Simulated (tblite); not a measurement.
# Molecular dynamics, with input and output: C3H4

The run: molecular dynamics of C3H4, SMILES C=C=C. Method and program: GFN2-xTB Langevin dynamics, gas phase (tblite 0.8.0).

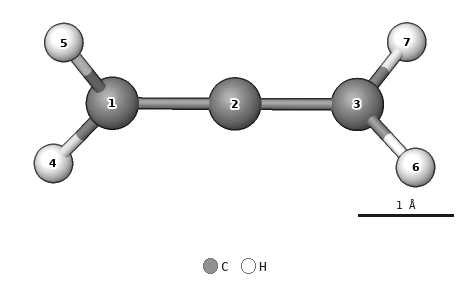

*The structure as given in the input (ball-and-stick view, seen on its broad side; atoms are numbered from 1 in the order of the input).*

Bond lengths as drawn: C–C 1.29 Å and C–H 1.08 Å.

## Input file
```
{"job": {"dt": 1.5, "steps": 8000, "equilibration": 400, "friction": 0.005, "h_mass": 4.0, "temperature": 300, "xc": "GFN2-xTB", "basis": "xTB", "kind": "md"}, "charge": 0, "multiplicity": 1}
C     -1.291459    -0.013403    -0.027198
C      0.001865     0.002861    -0.015530
C      1.295197     0.019009    -0.003743
H     -1.858791     0.521772    -0.771464
H     -1.858488    -0.562834     0.706840
H      1.876656    -0.712738    -0.541278
H      1.848354     0.764951     0.544062
```

The first line tells a small driver script what to run in tblite; the rest is the geometry in Å.

Run on 1 CPU thread, shared host.

Launch command:
```bash
OMP_NUM_THREADS=1 python <driver script> task.json out
```

## Log
```
t/fs     T/K   E - E0/eV
     0.0    196.0    -0.0000
   525.0    243.4     0.1603
  1050.0    363.9     0.2366
  1575.0    342.2     0.1723
  2100.0    238.0     0.1637
  2625.0    447.7     0.2837
  3150.0    178.5     0.3225
  3675.0    170.7     0.1419
  4200.0    264.3     0.1264
  4725.0    226.6     0.1635
  5250.0    248.5     0.1470
  5775.0    247.6     0.2165
  6300.0    317.6     0.1513
  6825.0    474.1     0.2299
  7350.0    271.5     0.2459
  7875.0    488.5     0.0933
  8400.0    331.4     0.2722
  8925.0    295.3     0.1371
  9450.0    126.8     0.1125
  9975.0    316.9     0.1820
 10500.0    295.2     0.3569
 11025.0    196.6     0.4064
 11550.0    394.1     0.3748
 12075.0    169.2     0.1411
 12600.0    314.5     0.2161
```

## Trajectory as extended XYZ (Å, eV, eV/Å), 14 of the 25 frames kept, from step=0 to step=8400
```
7
Properties=species:S:1:pos:R:3:forces:R:3 step=0 time_fs=0.0 energy=-227.89630 temperature=196.0
C    -1.2915   -0.0134   -0.0272    0.0010   0.0000   0.0000
C     0.0019    0.0029   -0.0155    0.0010   0.0000   0.0000
C     1.2952    0.0190   -0.0037    0.0030   0.0000   0.0000
H    -1.8588    0.5218   -0.7715   -0.0010   0.0010  -0.0010
H    -1.8585   -0.5628    0.7068   -0.0010  -0.0010   0.0010
H     1.8767   -0.7127   -0.5413   -0.0010   0.0010   0.0020
H     1.8484    0.7650    0.5441   -0.0020  -0.0020  -0.0020
7
Properties=species:S:1:pos:R:3:forces:R:3 step=700 time_fs=1050.0 energy=-227.65966 temperature=363.9
C     0.6519    0.9851    1.5923    0.5760   0.3220  -1.5700
C     1.2802    0.3741    0.6189   -1.3590   1.0140   1.6510
C     1.7398   -0.3094   -0.3551    2.4160   2.0200  -0.2260
H     1.0442    0.8596    2.5705   -0.2770   0.0960   0.6550
H    -0.0396    1.7944    1.3244    0.2560  -0.5240   0.5330
H     2.6816    0.0654   -0.8081   -0.7940  -0.6350  -0.0140
H     1.3031   -1.1873   -0.6054   -0.8180  -2.2940  -1.0280
7
Properties=species:S:1:pos:R:3:forces:R:3 step=1400 time_fs=2100.0 energy=-227.73255 temperature=238.0
C     2.7901   -1.7282    2.2299    0.5060   1.6550  -0.4060
C     2.6173   -0.5723    1.6358    0.1790  -2.6230   2.0290
C     2.2567    0.4468    0.9858   -0.3010   1.3420  -2.4710
H     3.7437   -2.0082    2.6221    0.2360  -0.1800   0.0950
H     1.9612   -2.3484    2.4234   -0.5710  -0.6190   0.0380
H     1.8711    1.3919    1.2993    0.1010   0.1210   0.4460
H     2.3815    0.3572   -0.1039   -0.1500   0.3040   0.2700
7
Properties=species:S:1:pos:R:3:forces:R:3 step=2100 time_fs=3150.0 energy=-227.57381 temperature=178.5
C     3.7045    1.4871    3.6759   -1.6520  -2.4080  -0.3590
C     2.6565    0.7492    3.2499    0.6630   0.8170  -0.2750
C     1.6083    0.0711    2.7746    1.7840   0.3340   1.4970
H     3.7663    2.5718    3.6690   -0.0800  -0.5080  -0.2300
H     4.5491    0.9150    4.1519   -0.9780   0.8240  -0.4310
H     0.8078   -0.1536    3.4920    0.2550   0.1530  -0.4790
H     1.6239   -0.5563    1.8775    0.0090   0.7880   0.2770
7
Properties=species:S:1:pos:R:3:forces:R:3 step=2450 time_fs=3675.0 energy=-227.75443 temperature=170.7
C     2.9593    1.2723    3.5426    1.3640   1.1010   1.5880
C     2.2877    0.6288    2.6913   -1.2740  -1.8610  -2.7380
C     1.6636   -0.0426    1.7430    0.0390   1.6520   1.5090
H     2.7376    1.2153    4.5802   -0.3980  -0.1450   0.7470
H     3.8277    1.8946    3.4034   -0.0080   0.0630  -0.6040
H     1.9131   -1.0402    1.5010    0.1230  -0.5260  -0.2470
H     0.7649    0.4147    1.3472    0.1540  -0.2840  -0.2560
7
Properties=species:S:1:pos:R:3:forces:R:3 step=3150 time_fs=4725.0 energy=-227.73284 temperature=226.6
C     3.3773    0.1949    3.9981   -0.2660  -1.2930  -0.6830
C     3.0085   -0.9830    3.5847    0.0830  -0.1930  -0.0820
C     2.8583   -2.2052    3.1802   -0.3010   0.2660  -0.6060
H     2.9014    1.0582    3.5937    0.0360   0.4790   0.3840
H     4.2380    0.1509    4.6196    0.3630   0.8160   0.4380
H     2.1604   -2.9106    3.5920   -0.0080   0.0000   0.2020
H     3.2804   -2.4856    2.2161    0.0930  -0.0740   0.3460
7
Properties=species:S:1:pos:R:3:forces:R:3 step=3850 time_fs=5775.0 energy=-227.67981 temperature=247.6
C     4.1999   -2.0400    2.2338   -1.1590   0.9360  -1.5310
C     4.3463   -2.6444    3.3436    0.6590  -1.0120  -0.0770
C     4.6885   -3.4144    4.3074   -0.3440   1.6100   2.2310
H     3.2405   -2.0623    1.6976    0.5870   0.0610   0.1400
H     4.9534   -1.3611    1.8710   -0.0650   0.0950  -0.0760
H     4.5281   -2.9730    5.3093   -0.0150  -0.5820  -0.3090
H     5.2692   -4.2798    4.3041    0.3380  -1.1090  -0.3800
7
Properties=species:S:1:pos:R:3:forces:R:3 step=4550 time_fs=6825.0 energy=-227.66635 temperature=474.1
C     3.8522   -2.1766   -0.2394   -3.4790  -1.6870  -0.7860
C     4.9016   -1.5100   -0.1300    3.2530   1.8670   0.3410
C     6.0744   -0.9643    0.0101   -0.8620  -0.3010  -0.4130
H     3.3733   -2.6426    0.6104   -0.2390   0.2110  -0.0150
H     3.3013   -2.2342   -1.1967    0.5030  -0.3220   0.5920
H     6.2536    0.0771   -0.0620    0.0060   0.5960   0.4520
H     6.9101   -1.6091    0.0375    0.8190  -0.3640  -0.1710
7
Properties=species:S:1:pos:R:3:forces:R:3 step=5250 time_fs=7875.0 energy=-227.80296 temperature=488.5
C     4.0762   -2.0959   -2.2316   -0.7090  -0.4370  -0.2780
C     5.2444   -1.5658   -2.1454    1.2570   0.2770   0.4360
C     6.4593   -1.1222   -1.9702   -0.2200   0.3650   0.7880
H     3.3143   -1.9642   -1.4695    0.2020   0.1460  -0.1450
H     3.7650   -2.7022   -3.0774    0.1270   0.1060   0.1320
H     6.7593   -0.1032   -2.2176   -0.1920  -0.3960  -0.2450
H     7.1821   -1.6129   -1.2991   -0.4660  -0.0620  -0.6880
7
Properties=species:S:1:pos:R:3:forces:R:3 step=5950 time_fs=8925.0 energy=-227.75915 temperature=295.3
C     4.1857   -2.3916   -2.3066   -0.8550  -0.6090  -0.2970
C     5.3899   -2.1223   -2.6297    1.6500   0.5820  -0.5270
C     6.6234   -1.7348   -2.7697    0.2000  -0.1440   0.7430
H     3.7411   -1.7397   -1.6106   -0.6650   0.4800   0.8020
H     3.5593   -3.1731   -2.6976    0.1250  -0.0780  -0.1430
H     6.9752   -0.9251   -3.4056   -0.2330  -0.5300   0.0280
H     7.3571   -2.1809   -2.0775   -0.2230   0.2990  -0.6060
7
Properties=species:S:1:pos:R:3:forces:R:3 step=6300 time_fs=9450.0 energy=-227.78381 temperature=126.8
C     5.3052   -1.7127   -2.2163    2.6080   0.1650   1.1240
C     6.4731   -1.4835   -1.6330   -1.9280  -0.4270  -1.1930
C     7.5671   -1.2308   -1.0141    0.8950   0.0160   0.6420
H     4.9163   -1.0495   -2.9281   -0.5420   0.7640  -0.5000
H     4.8380   -2.6503   -2.0921   -0.4210  -0.6730   0.0810
H     8.5856   -1.4201   -1.3515   -0.5010  -0.1150  -0.2550
H     7.5502   -0.8580   -0.0026   -0.1110   0.2700   0.1010
7
Properties=species:S:1:pos:R:3:forces:R:3 step=7000 time_fs=10500.0 energy=-227.53940 temperature=295.2
C     4.3453   -0.1931   -2.9246   -2.6790  -3.6900   1.7860
C     4.9712   -1.3379   -2.8594   -0.7420   0.9850  -0.3040
C     5.6366   -2.4362   -2.7873   -0.2010   0.1900  -0.0940
H     3.2847   -0.1500   -2.5062    1.4910   0.1740  -0.7750
H     4.8970    0.6241   -3.0369    1.5000   3.2560  -0.8770
H     6.1754   -2.5605   -1.8812    0.3710  -0.6520   0.4340
H     5.6396   -3.1663   -3.5637    0.2600  -0.2630  -0.1690
7
Properties=species:S:1:pos:R:3:forces:R:3 step=7700 time_fs=11550.0 energy=-227.52153 temperature=394.1
C     4.3357    1.2442   -4.7997    2.2010  -0.5950   3.3640
C     4.3907    0.4793   -3.7411   -0.5820   0.4780  -1.7020
C     4.1674   -0.3370   -2.7707    0.3220   0.1340   0.4250
H     5.0700    1.9614   -5.0021    1.2280   1.1630   0.4190
H     3.7862    1.1891   -5.6196   -2.8700  -0.9540  -2.8590
H     4.7289   -1.2389   -2.6113   -0.0560  -0.1240  -0.0910
H     3.5527    0.0105   -1.9685   -0.2440  -0.1020   0.4440
7
Properties=species:S:1:pos:R:3:forces:R:3 step=8400 time_fs=12600.0 energy=-227.68016 temperature=314.5
C     3.8815   -0.2472   -6.1866   -1.0060  -1.6600  -3.2930
C     4.5306    0.4579   -5.3843    1.8080   2.1010   1.6430
C     5.1520    1.2737   -4.5956   -0.4810   0.7070   0.1370
H     3.1496   -0.8941   -5.8048   -1.1370  -0.6120   0.2230
H     4.0318   -0.3290   -7.2921    0.1920   0.0750   1.1470
H     4.8207    2.3258   -4.5349    0.2330  -0.7720   0.2080
H     5.9019    0.9281   -3.9149    0.3910   0.1620  -0.0650
```

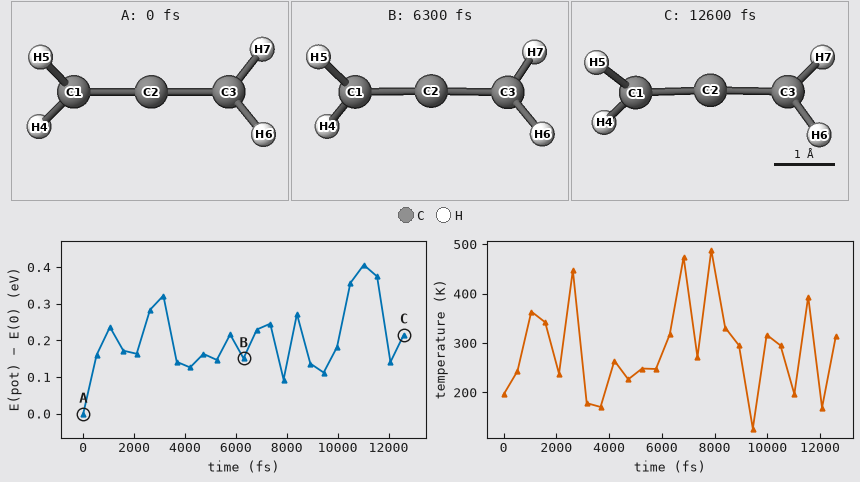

*Frames of the molecular dynamics (ball-and-stick, seen at a tilt) above the curves, on which the letters mark them.*

The trajectory kept here has 25 frames over 12600 fs. The temperature starts at 196 K, ranges from 127 to 488 K and averages 307 K over the second half. The potential energy ends 0.216 eV above its first value. After an unweighted best fit of the last frame on the first, the root-mean-square displacement is 0.10 Å.

## Summary

```csv
quantity,value
outcome,finished
mean temperature over the second half,307 K
trajectory,"25 frames kept, 12600 fs"
wall time,18 s
peak memory,0.34 GiB
```

Hardware: one thread of Intel Xeon Platinum 8581C. The machine was shared with other jobs.
